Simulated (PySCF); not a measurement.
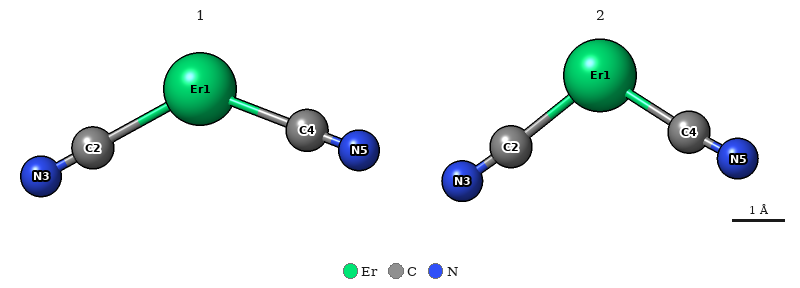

Two geometries of ErC2N2 (charge +1), drawn at one scale. One is the start of a relaxation, the other its converged end. Style: ball-and-stick. Shown at a tilt.

Theory: RKS PBE0, Er lcecp-1-SVP with ECP57, C def2-SVP, N def2-SVP; non-relativistic Hamiltonian with scalar-relativistic core potentials; density fitting (PySCF). Set-up: symmetry kept (C2v).

> Which of the two is the end point?

Structure 2 is the relaxed one. The largest moves after the best rigid fit, 0.46 Å, are those of N3 and N5. Largest moves by element: N 0.46 Å, C 0.37 Å, Er 0.27 Å. Some distances before and after: Er1–C2 2.415 → 2.225 Å. Bond angles that change, for instance: C2–Er1–C4 131.8° → 110.9°, Er1–C2–N3 180.0° → 176.3°. Over 14 geometry steps the energy falls by 11.1 kcal/mol. The largest force component goes from 1.6 to 0.0023 eV/Å. The forces were under the threshold at step 10 (counted from 0), but the run went on from there.

The PySCF run behind this (5 atoms in its input) took 30 s on 2 threads of Arm Neoverse V2. The host was shared with other jobs.
